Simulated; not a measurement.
# Lattice dynamics of KBr (model cell, started as wurtzite)

Aim: the vibrations of KBr (model cell, started as wurtzite), their spectra, and whether the structure is stable.

Main program and level: unnamed code; DFT LDA, scalar-relativistic, plane waves, PAW.

The structure was built from a prototype and need not be the compound's stable phase.

## 1. Starting point

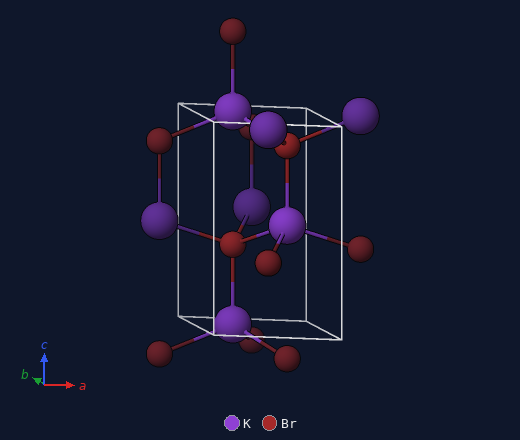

Start, viewed slightly off an axis; potassium purple, bromine red. Some periodic images of atoms are drawn too.

Structure file:

```cif
data_structure
_symmetry_space_group_name_H-M 'P 1'
_symmetry_Int_Tables_number 1
_cell_length_a 5.1269
_cell_length_b 5.1269
_cell_length_c 8.3723
_cell_angle_alpha 90.000
_cell_angle_beta 90.000
_cell_angle_gamma 120.000
_cell_volume 190.59
loop_
_atom_site_label
_atom_site_type_symbol
_atom_site_fract_x
_atom_site_fract_y
_atom_site_fract_z
_atom_site_occupancy
K1 K 0.33333 0.66667 0.00000 1
K2 K 0.66667 0.33333 0.50000 1
Br3 Br 0.33333 0.66667 0.37500 1
Br4 Br 0.66667 0.33333 0.87500 1
```

## 2. Bringing the structure to rest

The cell and atoms are relaxed, since residual forces and stress would shift the frequencies.

input.yaml reads:

```yaml
crystal:
  lattice:
    - [5.12695, 0.0, 0.0]
    - [-2.56347, 4.44006, 0.0]
    - [0.0, 0.0, 8.3723]
  atoms:
    - { symbol: K, position: [0.333333, 0.666667, 0.0] }
    - { symbol: K, position: [0.666667, 0.333333, 0.5] }
    - { symbol: Br, position: [0.333333, 0.666667, 0.375] }
    - { symbol: Br, position: [0.666667, 0.333333, 0.875] }
kpoints:
  mp_grid: { grid: [6, 6, 4] }
hamiltonian:
  xc: lda
scf:
  occupations: { method: gaussian, width: 0.02 }
output:
  forces: true
  stress: true
  eigenvalues: true
  write_density: true
  write_potential: true
  elf: true
  volumetric_format: npy
relax:
  adjacent_minimum: "off"
  f_tol: 0.005
  max_steps: 80
  cell: { stress_tol: 0.05 }
```

On the command line:

```sh
$ dft run input.yaml --threads 4 --pin off --max-ram 7168MiB --backend cpu --events-out ev --progress --plain --runs-dir out
```

Numbers of over 12 decimals in the logs are rounded to 6 here.

Log:

```text
Warning: the atoms were moved onto the symmetric positions of the space group found under crystal.symmetry.tolerance 1.0e-5 (fractional; no operation is sought that the atoms, as they stand in a round, miss by more than twice it, and no atom is moved by as much as it), and the run uses the moved positions. Before a round's move an operation carried an atom to 5.13e-6 Å from where it should land, the largest such dist [...]
Engine: dft, x86_64-unknown-linux-gnu
Pseudopotentials: kind: paw
Pseudopotential: K, paw, valence charge 9, recommended cutoff 420 eV (normal), K.paw
Pseudopotential: Br, paw, valence charge 7, recommended cutoff 420 eV (normal), Br.paw
Functional definition: SPW92
  exchange = slater_x
  correlation = pw_c
Crystal: 4 atoms, lattice volume = 190.587 Å³
Basis set: ecut = 420 eV, 3777 PW (Γ)
Bands: 20, of which v1, the nominal top of the filled ones, is band 16 counted from 1 (15 counted from 0)
Symmetry: 12 space group operations
Space group: P63mc (ITA 186), of the structure as read, at distance tolerance 5.8e-5 Å
k-points: 21 of 144 (time reversal used)
Non-local potential: K, projectors of the file, l = 0: 3, l = 1: 2, l = 2: 2
Non-local potential: Br, projectors of the file, l = 0: 2, l = 1: 2, l = 2: 2
PAW form: soft (Blöchl's): semilocal exchange-correlation on the pseudo side does not see the compensation charge
PAW frozen core: K, regenerated for the run's functional, and the local potential with it (the file was generated under x = pbe(κ = 0.804, μ = 0.219515), c = pbe(β = 0.066725))
PAW frozen core: Br, regenerated for the run's functional, and the local potential with it (the file was generated under x = pbe(κ = 0.804, μ = 0.219515), c = pbe(β = 0.066725))
PAW one-centre angular grid: K, 110 points (default); XC on 64 Gauss nodes
PAW one-centre angular grid: Br, 110 points (default); XC on 64 Gauss nodes
Initial density: superposition of atomic densities (neutral atoms: chi_scale 0, normalization atom), corrected by the library's trained network
Initial wavefunctions: pseudopotential atomic-orbital guess
Functional: x = slater, c = lda
SCF iter   1: F=—  HF=-8386.621520 eV  |F-HF|=—  |Δ(HF+E_count)|=         —  Δρ=3.82e-3  dr2=1.41e-2  ethr=1.77e-3  ⟨swp⟩=8.9  Hψ=2692  notcnv=0
preconditioner: auto → Resta (q_TF=auto, 2.026 Å⁻¹)  ε∞=2.2  [insulator: Δε(μ)=4.038 eV  Ē_g=13.018 eV  σ=0.020 eV  W_gap=1.00  n_scr=22 (ndim 8)  ℏωp=14.2 eV  f_vac=0.279  D(μ)=0.00/eV (n_scr^D=0)  ε∞_Penn≈2.2]
SCF iter   2: F=—  HF=-8386.619142 eV  |F-HF|=—  |Δ(HF+E_count)|=   2.38e-3  Δρ=1.98e-3  dr2=4.25e-3  ethr=4.42e-5  ⟨swp⟩=2.1  Hψ=721  notcnv=0
SCF iter   3: F=—  HF=-8386.618232 eV  |F-HF|=—  |Δ(HF+E_count)|=   9.10e-4  Δρ=1.78e-4  dr2=6.52e-5  ethr=1.33e-5  ⟨swp⟩=1.9  Hψ=536  notcnv=0
SCF iter   4: F=—  HF=-8386.618188 eV  |F-HF|=—  |Δ(HF+E_count)|=   4.43e-5  Δρ=6.41e-5  dr2=8.69e-6  ethr=2.04e-7  ⟨swp⟩=2.1  Hψ=714  notcnv=0
SCF iter   5: F=—  HF=-8386.618199 eV  |F-HF|=—  |Δ(HF+E_count)|=   1.17e-5  Δρ=1.34e-5  dr2=4.26e-7  ethr=2.72e-8  ⟨swp⟩=2.0  Hψ=546  notcnv=0
SCF iter   6: F=-8386.618200 eV  HF=-8386.618200 eV  |F-HF|=4.41e-8  |Δ(HF+E_count)|=   6.23e-7  Δρ=3.39e-6  dr2=1.70e-8  ethr=3.13e-10  ⟨swp⟩=11.1  Hψ=3291  notcnv=0
SCF 1 converged in 6 iterations: F = -8386.618200 eV  dr2 = 1.70e-8
  greatest PAW one-centre occupation: 0.985 electrons in one spin orbital (limit 2), on the K atom at site 0 (counted from 0), in its partial waves of l = 0
relax step   1: F+E_penalty+E_count = -8386.61820002 eV  Δ(F+E_penalty+E_count) = +0.000e0 eV  max|allowed force component| = 1.985e-2 eV/Å  Δτ_max = 0.0000 Å  P = -0.600 GPa  Ω = 190.587 Å³  (6 SCF iters, dr2 threshold 1.00e-7 eV, accepted)
Crystal: 4 atoms, lattice volume = 185.604 Å³
Basis set: ecut = 420 eV, 3669 PW (Γ)
Initial density: handed on by an earlier stage of this run
Initial wavefunctions: those handed on with the density
iter 1 solved again at ethr=4.14e-6 eV; its pass at ethr=3.10e-3 eV (dr2=1.32e-3 eV) is discarded
SCF iter   1: F=—  HF=-8386.635529 eV  |F-HF|=—  |Δ(HF+E_count)|=         —  Δρ=6.40e-4  dr2=1.50e-3  ethr=4.14e-6  ⟨swp⟩=3.1  Hψ=3122  notcnv=0
preconditioner: auto → Resta (q_TF=auto, 2.035 Å⁻¹)  ε∞=2.2  [insulator: Δε(μ)=4.065 eV  Ē_g=13.069 eV  σ=0.020 eV  W_gap=1.00  n_scr=22 (ndim 8)  ℏωp=14.4 eV  f_vac=0.258  D(μ)=0.00/eV (n_scr^D=0)  ε∞_Penn≈2.2]
SCF iter   2: F=—  HF=-8386.635016 eV  |F-HF|=—  |Δ(HF+E_count)|=   5.13e-4  Δρ=2.63e-4  dr2=2.94e-4  ethr=4.14e-6  ⟨swp⟩=3.0  Hψ=876  notcnv=0
SCF iter   3: F=—  HF=-8386.634876 eV  |F-HF|=—  |Δ(HF+E_count)|=   1.40e-4  Δρ=8.81e-5  dr2=3.09e-5  ethr=9.18e-7  ⟨swp⟩=3.0  Hψ=753  notcnv=0
SCF iter   4: F=—  HF=-8386.634882 eV  |F-HF|=—  |Δ(HF+E_count)|=   5.80e-6  Δρ=1.55e-5  dr2=1.05e-6  ethr=9.65e-8  ⟨swp⟩=3.0  Hψ=701  notcnv=0
SCF iter   5: F=-8386.634882 eV  HF=-8386.634882 eV  |F-HF|=9.15e-8  |Δ(HF+E_count)|=   7.95e-7  Δρ=5.48e-6  dr2=7.69e-8  ethr=1.25e-9  ⟨swp⟩=11.2  Hψ=3539  notcnv=0
SCF 2 converged in 5 iterations: F = -8386.634882 eV  dr2 = 7.69e-8
relax step   2: F+E_penalty+E_count = -8386.63488243 eV  Δ(F+E_penalty+E_count) = -1.668e-2 eV  max|allowed force component| = 1.601e-2 eV/Å  Δτ_max = 0.0089 Å  P = -0.331 GPa  Ω = 185.604 Å³  energy of the carried Pulay correction = +3.268e-4 eV  (5 SCF iters, dr2 threshold 4.00e-7 eV, accepted)
Crystal: 4 atoms, lattice volume = 178.845 Å³
Basis set: ecut = 420 eV, 3513 PW (Γ)
iter 1 solved again at ethr=1.43e-5 eV; its pass at ethr=3.10e-3 eV (dr2=4.58e-3 eV) is discarded
SCF iter   1: F=—  HF=-8386.647403 eV  |F-HF|=—  |Δ(HF+E_count)|=         —  Δρ=1.33e-3  dr2=4.82e-3  ethr=1.43e-5  ⟨swp⟩=2.1  Hψ=3065  notcnv=0
preconditioner: auto → Resta (q_TF=auto, 2.048 Å⁻¹)  ε∞=2.3  [insulator: Δε(μ)=4.107 eV  Ē_g=13.115 eV  σ=0.020 eV  W_gap=1.00  n_scr=22 (ndim 8)  ℏωp=14.7 eV  f_vac=0.243  D(μ)=0.00/eV (n_scr^D=0)  ε∞_Penn≈2.3]
SCF iter   2: F=—  HF=-8386.645745 eV  |F-HF|=—  |Δ(HF+E_count)|=   1.66e-3  Δρ=4.77e-4  dr2=7.33e-4  ethr=1.43e-5  ⟨swp⟩=2.0  Hψ=756  notcnv=0
SCF iter   3: F=—  HF=-8386.645558 eV  |F-HF|=—  |Δ(HF+E_count)|=   1.87e-4  Δρ=1.59e-4  dr2=7.94e-5  ethr=2.29e-6  ⟨swp⟩=2.3  Hψ=596  notcnv=0
SCF iter   4: F=—  HF=-8386.645503 eV  |F-HF|=—  |Δ(HF+E_count)|=   5.50e-5  Δρ=2.46e-5  dr2=2.43e-6  ethr=2.48e-7  ⟨swp⟩=2.7  Hψ=693  notcnv=0
SCF iter   5: F=-8386.645505 eV  HF=-8386.645505 eV  |F-HF|=9.59e-8  |Δ(HF+E_count)|=   1.98e-6  Δρ=9.27e-6  dr2=2.05e-7  ethr=1.25e-9  ⟨swp⟩=12.2  Hψ=3706  notcnv=0
SCF 3 converged in 5 iterations: F = -8386.645505 eV  dr2 = 2.05e-7
  greatest PAW one-centre occupation: 0.985 electrons in one spin orbital (limit 2), on the K atom at site 1 (counted from 0), in its partial waves of l = 0
relax step   3: F+E_penalty+E_count = -8386.64550519 eV  Δ(F+E_penalty+E_count) = -1.062e-2 eV  max|allowed force component| = 1.267e-2 eV/Å  Δτ_max = 0.0239 Å  P = +0.096 GPa  Ω = 178.845 Å³  energy of the carried Pulay correction = +7.843e-4 eV  (5 SCF iters, dr2 threshold 4.00e-7 eV, accepted)
[... from here on, the SCF cycles and remarks between the steps are left out ...]
relax step   4: F+E_penalty+E_count = -8386.65358900 eV  Δ(F+E_penalty+E_count) = -8.084e-3 eV  max|allowed force component| = 1.566e-2 eV/Å  Δτ_max = 0.0351 Å  P = +0.122 GPa  Ω = 177.796 Å³  energy of the carried Pulay correction = +8.568e-4 eV  (5 SCF iters, dr2 threshold 9.20e-8 eV, accepted)
relax step   5: F+E_penalty+E_count = -8386.68877724 eV  Δ(F+E_penalty+E_count) = -3.519e-2 eV  max|allowed force component| = 6.523e-2 eV/Å  Δτ_max = 0.0912 Å  P = -0.038 GPa  Ω = 176.306 Å³  energy of the carried Pulay correction = +9.605e-4 eV  (6 SCF iters, dr2 threshold 1.47e-7 eV, accepted)
relax step   6: F+E_penalty+E_count = -8386.76568884 eV  Δ(F+E_penalty+E_count) = -7.691e-2 eV  max|allowed force component| = 1.140e-1 eV/Å  Δτ_max = 0.1194 Å  P = -0.349 GPa  Ω = 173.856 Å³  energy of the carried Pulay correction = +1.133e-3 eV  (6 SCF iters, dr2 threshold 3.04e-7 eV, accepted)
relax step   7: F+E_penalty+E_count = -8386.88695434 eV  Δ(F+E_penalty+E_count) = -1.213e-1 eV  max|allowed force component| = 1.431e-1 eV/Å  Δτ_max = 0.1291 Å  P = -0.422 GPa  Ω = 167.942 Å³  energy of the carried Pulay correction = +1.559e-3 eV  (6 SCF iters, dr2 threshold 4.00e-7 eV, accepted)
relax step   8: F+E_penalty+E_count = -8386.95270070 eV  Δ(F+E_penalty+E_count) = -6.575e-2 eV  max|allowed force component| = 4.976e-2 eV/Å  Δτ_max = 0.1310 Å  P = +0.165 GPa  Ω = 159.897 Å³  energy of the carried Pulay correction = +2.161e-3 eV  (6 SCF iters, dr2 threshold 4.00e-7 eV, accepted)
relax step   9: F+E_penalty+E_count = -8386.95744863 eV  Δ(F+E_penalty+E_count) = -4.748e-3 eV  max|allowed force component| = 1.268e-3 eV/Å  Δτ_max = 0.0148 Å  P = -0.010 GPa  Ω = 161.124 Å³  energy of the carried Pulay correction = +2.068e-3 eV  (5 SCF iters, dr2 threshold 4.00e-7 eV, accepted)
relax step  10: F+E_penalty+E_count = -8386.95750343 eV  Δ(F+E_penalty+E_count) = -5.479e-5 eV  max|allowed force component| = 1.506e-4 eV/Å  Δτ_max = 0.0004 Å  P = +0.000 GPa  Ω = 161.053 Å³  energy of the carried Pulay correction = +2.073e-3 eV  (4 SCF iters, dr2 threshold 8.42e-9 eV, accepted)
Initial wavefunctions: pseudopotential atomic-orbital guess (no wavefunctions were taken with the density)
iter 1 solved again at ethr=1.20e-7 eV; its pass at ethr=3.10e-3 eV (dr2=3.83e-5 eV) is discarded
SCF iter   1: F=—  HF=-8386.956838 eV  |F-HF|=—  |Δ(HF+E_count)|=         —  Δρ=1.20e-4  dr2=2.35e-6  ethr=1.20e-7  ⟨swp⟩=3.7  Hψ=3834  notcnv=0
preconditioner: auto → Resta (q_TF=auto, 2.084 Å⁻¹)  ε∞=2.3  [insulator: Δε(μ)=3.994 eV  Ē_g=13.389 eV  σ=0.020 eV  W_gap=1.00  n_scr=22 (ndim 8)  ℏωp=15.5 eV  f_vac=0.209  D(μ)=0.00/eV (n_scr^D=0)  ε∞_Penn≈2.3]
SCF iter   2: F=—  HF=-8386.956904 eV  |F-HF|=—  |Δ(HF+E_count)|=   6.64e-5  Δρ=6.09e-5  dr2=5.90e-7  ethr=7.36e-9  ⟨swp⟩=1.1  Hψ=437  notcnv=0
SCF iter   3: F=—  HF=-8386.956905 eV  |F-HF|=—  |Δ(HF+E_count)|=   1.06e-6  Δρ=1.29e-6  dr2=8.49e-10  ethr=1.84e-9  ⟨swp⟩=2.0  Hψ=649  notcnv=0
SCF iter   4: F=-8386.956905 eV  HF=-8386.956905 eV  |F-HF|=1.82e-11  |Δ(HF+E_count)|=  2.38e-10  Δρ=1.27e-7  dr2=2.30e-11  ethr=1.00e-12  ⟨swp⟩=8.5  Hψ=2590  notcnv=0
SCF 11 converged in 4 iterations: F = -8386.956905 eV  dr2 = 2.30e-11
relax step  11: F+E_penalty+E_count = -8386.95690535 eV  Δ(F+E_penalty+E_count) = +5.981e-4 eV  max|allowed force component| = 1.528e-4 eV/Å  Δτ_max = 0.0000 Å  P = -0.000 GPa  Ω = 161.053 Å³  stress off target by 1.39e-2 GPa  SCF on the basis re-selected at this cell (its energy is not comparable with the rows above)  (4 SCF iters)
basis re-selected at this cell: Δ(F+E_penalty+E_count) = +5.981e-4 eV, ΔP = -0.000 GPa vs the last step (what re-selecting the basis moved, of the pressure what is left beyond the Pulay correction that the steps carried, after the strain that the cell walked since its last selection, with what the two solves' SCF thresholds leave and, on support functions, any second-order correction that the steps lacked; it is no measure of the basis error at this ecutwfc). The dense FFT grid was sized anew with the basis: this SCF ran on 40×40×45 points, the steps before it on 36×36×60, so part of this shift can come from that change (see relax.cell in the input reference). [rest of the remark cut]
SCF converged after 4 iterations
Free energy (F): -8386.956905 eV
Harris-Foulkes:  -8386.956905 eV  (|F-HF|=1.82e-11)
Internal energy: -8386.956905 eV  (E = F + TS)
E sigma→0 (E₀):  -8386.956905 eV
Fermi energy:    2.069487 eV
--- Per-component energies (eV) ---
  E_band       = -297.329961
  E_kinetic    = 777.953338
  E_local      = -1943.266558  (includes V_loc(G=0)·N_el)
  E_nonlocal   = 174.545383
  E_hartree    = 658.819399
  E_xc         = -790.159417
  E_vxc        = -538.976379  (∫ρ·V_xc dr)
  E_paw        = -5806.673368  (= ΣΔE_a)
  E_vpaw       = -85.224520  (= ΣTr[D̂ρ^β])
  E_aug_tail   = -0.000006  (compensation charges beyond the density's cutoff)
  E_ewald      = -1459.103699
  E_core_change = 0.928022  (= ΣΔE_core)
  E_smearing   = -0.000000  (= −TS)
  E_closure    = 0.000000  (closes the sum)
  Σ components = -8386.956905   (vs F -8386.956905, Δ=0.00e0)
--- Forces (eV/Å), atoms counted from 1 ---
  atom   1  K      0.00000000     0.00000000     0.00015332
  atom   2  K     -0.00000000    -0.00000000     0.00015332
  atom   3  Br     0.00000000     0.00000000    -0.00015237
  atom   4  Br    -0.00000000    -0.00000000    -0.00015237
  max |Σ_I F_I| component: 1.91e-6 eV/Å
--- Stress (GPa, compression-positive) ---
        0.006354       0.000000      -0.000000
        0.000000       0.006354       0.000000
       -0.000000       0.000000      -0.013942
  P = ⅓ Tr σ = -0.0004 GPa (-0.004 kbar)
--- Band table (eV; the first three rows and the last of 21) ---
  k-point 0: bands = [... 12 lower, -0.5322, -0.3185, -0.3185, 0.0724, 4.0665, 7.1583, 7.2370, 7.2370]
  k-point 1: bands = [... 12 lower, -0.5136, -0.3641, -0.3641, -0.2953, 4.5118, 6.5073, 7.5997, 7.5997]
  k-point 2: bands = [... 12 lower, -0.4522, -0.4522, -0.4522, -0.4522, 5.4282, 5.4282, 8.4132, 8.4132]
  k-point 20: bands = [... 12 lower, -0.4533, -0.4533, -0.2537, -0.2537, 6.1408, 6.1408, 7.7331, 7.7331]
--- Relaxed structure (10 steps of the walk, 10 accepted, 1 SCFs on fresh bases) ---
  F+E_penalty+E_count = -8386.95690535 eV   max|allowed force component| = 1.528e-4 eV/Å   (the final SCF, on the basis selected at the relaxed cell)
  cell:  # Å, volume = 161.0534 Å³
    - [5.422866, -3.0533709745076842e-6, 0]
    - [-2.711430, 4.696341, 0]
    - [0, 0, 6.323852]
  atoms:
    - { symbol: K, position: [0.333333, 0.666667, -0.062507] }
    - { symbol: K, position: [0.666667, 0.333333, 0.437493] }
    - { symbol: Br, position: [0.333333, 0.666667, 0.437507] }
    - { symbol: Br, position: [0.666667, 0.333333, 0.937507] }
```

It took 13 s on 4 threads of Intel Xeon Platinum 8488C (Sapphire Rapids), shared host; peak memory 0.54 GiB.

Step by step:

| step | energy less that of the first step (eV) | largest force component (eV/Å) | pressure (GPa) | volume (Å³) |
| --- | --- | --- | --- | --- |
| 1 | 0.0000 | 0.0199 | -0.60 | 190.59 |
| 2 | -0.0167 | 0.0160 | -0.33 | 185.60 |
| 3 | -0.0273 | 0.0127 | 0.10 | 178.85 |
| 4 | -0.0354 | 0.0157 | 0.12 | 177.80 |
| 5 | -0.0706 | 0.0652 | -0.04 | 176.31 |
| 6 | -0.1475 | 0.1140 | -0.35 | 173.86 |
| 7 | -0.2688 | 0.1431 | -0.42 | 167.94 |
| 8 | -0.3345 | 0.0498 | 0.17 | 159.90 |
| 9 | -0.3392 | 0.0013 | -0.01 | 161.12 |
| 10 | -0.3393 | 0.0002 | 0.00 | 161.05 |
| 11* | -0.3387 | 0.0002 | 0.00 | 161.05 |

Relaxation steps marked * repeat the geometry before them on a plane-wave basis chosen anew for their cell, so energy and pressure can jump there.

The run keeps the 12 symmetry operations that it works with, so distortions that break them were not tested.

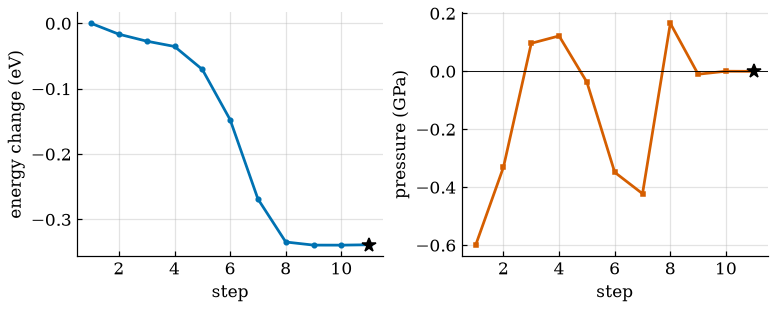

Energy and pressure along the relaxation. Stars mark steps on a basis chosen anew.

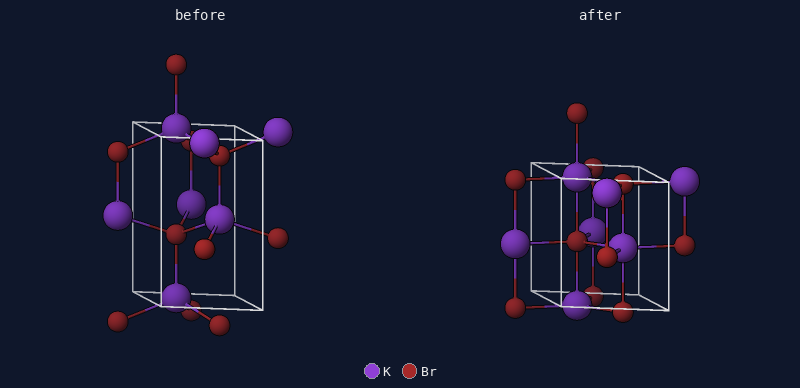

The structure before and after the relaxation, drawn at the same scale.

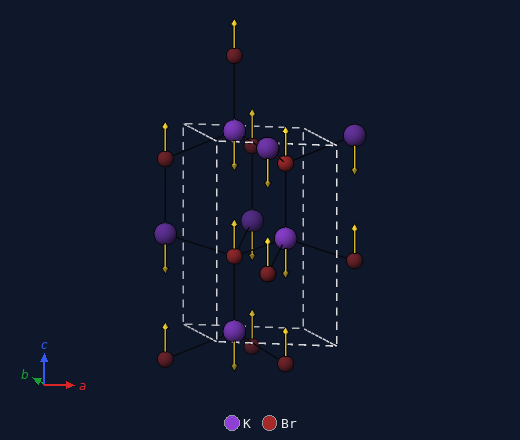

Displacements in the relaxation, exaggerated, measured against the changing cell; the longest in the cell stands for 0.40 Å. Some periodic images of atoms are drawn too.

| cell as run | before | after | change |
| --- | --- | --- | --- |
| a (Å) | 5.127 | 5.423 | +5.8 % |
| b (Å) | 5.127 | 5.423 | +5.8 % |
| c (Å) | 8.372 | 6.324 | -24.5 % |
| volume (Å³/atom) | 47.65 | 40.26 | -15.5 % |

The atoms that moved most (Å, as changes of fractional coordinates times the final cell):

| atom | dx | dy | dz | length |
| --- | --- | --- | --- | --- |
| Br3 | 0.000 | 0.000 | 0.395 | 0.395 |
| K2 | 0.000 | 0.000 | -0.395 | 0.395 |
| K1 | 0.000 | 0.000 | -0.395 | 0.395 |
| Br4 | 0.000 | 0.000 | 0.395 | 0.395 |

The relaxed structure:

```cif
data_structure
_symmetry_space_group_name_H-M 'P 1'
_symmetry_Int_Tables_number 1
_cell_length_a 5.4229
_cell_length_b 5.4229
_cell_length_c 6.3239
_cell_angle_alpha 90.000
_cell_angle_beta 90.000
_cell_angle_gamma 120.000
_cell_volume 161.05
loop_
_atom_site_label
_atom_site_type_symbol
_atom_site_fract_x
_atom_site_fract_y
_atom_site_fract_z
_atom_site_occupancy
K1 K 0.33333 0.66667 0.93749 1
K2 K 0.66667 0.33333 0.43749 1
Br3 Br 0.33333 0.66667 0.43751 1
Br4 Br 0.66667 0.33333 0.93751 1
```

This step gave:

```
pressure           : -4.11e-4 GPa
gap on the k-mesh  : 3.994 eV
volume per atom    : 40.26 Å³
direct gap on mesh : 3.994 eV
```

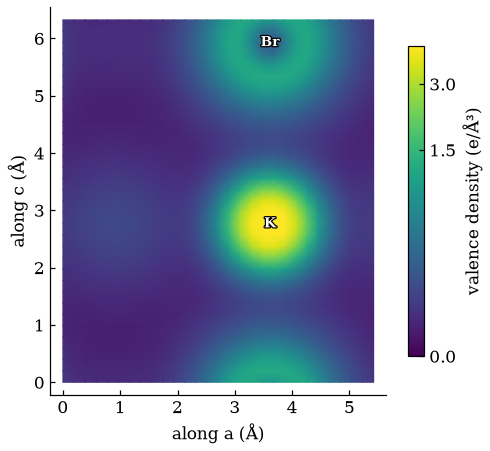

Valence density in the ac plane at fractional y = 0.333, with atoms of K and Br within 0.2 Å of it. It is the smooth field of the valence electrons, not physical close to the nuclei. The colour scale is stretched toward low values.

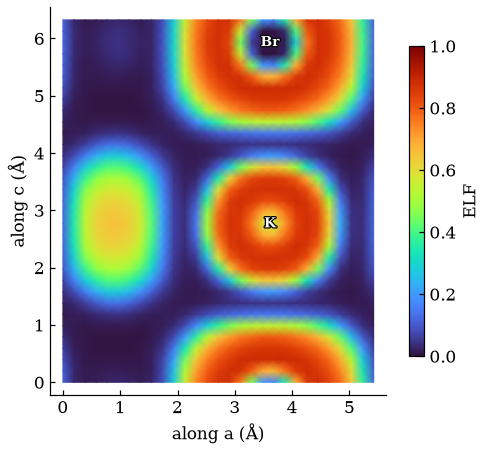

ELF in the ac plane at fractional y = 0.333, with atoms of K and Br within 0.2 Å of it. It is the smooth field of the valence electrons, not physical close to the nuclei.

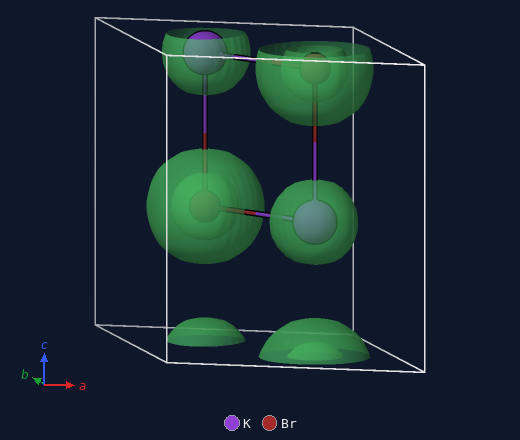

Surface of ELF = 0.81.

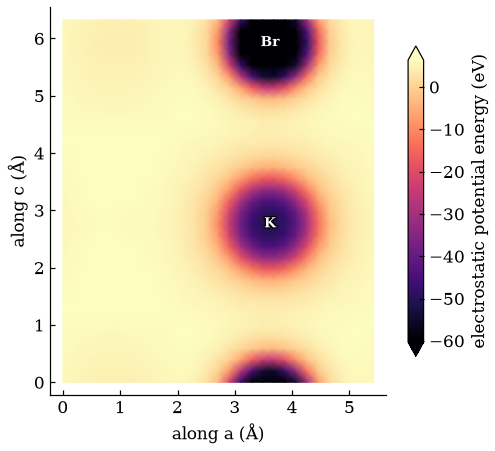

Electrostatic potential energy in the ac plane at fractional y = 0.333, with atoms of K and Br within 0.2 Å of it. With pseudopotentials it is smooth inside the atoms' cores, unlike the true potential.

In this step the volume went from 47.65 to 40.26 Å³/atom.

(Part 1 of 3 ends here.)

[Logs are printed without paths, hosts, clocks, repeated set-up lines and the standing remarks that a program may print on its own settings, such as how far it seeks lower states.]

[Hosts, paths, dates, database ids (printed as entryN), source tags and the programs' standing remarks are cut or masked in the printed files.]
